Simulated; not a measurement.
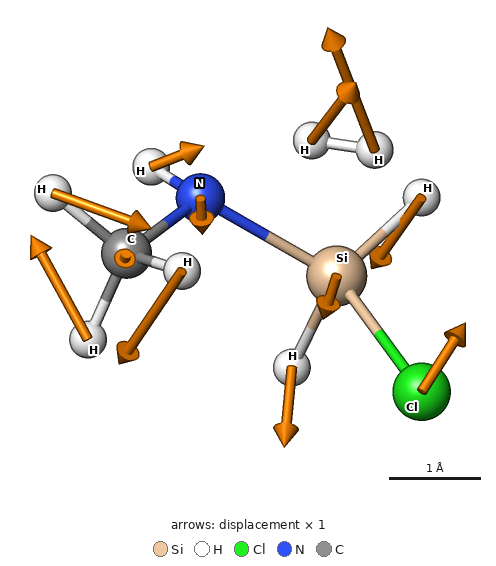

A relaxation of CH8ClNSi (started from a transition state, displaced along its imaginary mode). The starting structure is drawn; orange arrows show the displacements, at their true length. The two geometries are superimposed by the best rigid fit.

A ball-and-stick model, seen at a tilt.

These are results of RKS PBE0-D4/def2-TZVP, not measurements.

The input:
```yaml
crystal:
  periodic: [false, false, false]
  atoms:
    - {symbol: Si, position_ang: [-1.187216, 0.527083, -0.010492]}
    - {symbol: H, position_ang: [-0.642738, -0.317436, 1.727263]}
    - {symbol: H, position_ang: [-1.398462, 1.085202, -1.343743]}
    - {symbol: H, position_ang: [-2.490416, -0.062463, 0.416218]}
    - {symbol: Cl, position_ang: [-0.688224, 2.296710, 0.972707]}
    - {symbol: H, position_ang: [-0.337109, -0.708888, 1.187803]}
    - {symbol: N, position_ang: [0.059594, -0.723448, -0.318948]}
    - {symbol: C, position_ang: [1.438334, -0.270786, -0.393417]}
    - {symbol: H, position_ang: [-0.174553, -1.387002, -1.040818]}
    - {symbol: H, position_ang: [1.688221, 0.304302, 0.507172]}
    - {symbol: H, position_ang: [1.605553, 0.374764, -1.260482]}
    - {symbol: H, position_ang: [2.127116, -1.118041, -0.443260]}
basis:
  gaussian: {orbitals: def2-TZVP}
hamiltonian: {xc: pbe0, dispersion: d4}
relax: {f_tol: 0.005, max_steps: 200}
```

Which element moves most?

Hydrogen: up to 1.85 Å, against 0.98 Å for chlorine.

What happened in the run?

The energy falls by 36.8 kcal/mol in 36 accepted moves (41 points after the start). The largest force component goes from 2.6 to 0.0032 eV/Å. The line search rejected the trial steps at points 11, 17, 21, 25, 27 of the run, counted from 0. H2 moves most after the best rigid fit: 1.85 Å. By element the largest moves are H 1.85 Å, Cl 0.98 Å, Si 0.62 Å, N 0.53 Å, C 0.31 Å. Some distances before and after: Si1–H2 2.007 → 4.338 Å, Si1–H6 1.920 → 3.711 Å, H6–N7 1.558 → 3.192 Å, Si1–N7 1.793 → 1.697 Å. Bond angles that change, for instance: H4–Si1–Cl5 114.2° → 106.3°, H3–Si1–H4 106.6° → 113.8°, Si1–N7–C8 116.8° → 124.0°. The run took of the order of 7 core-minutes on a shared host.
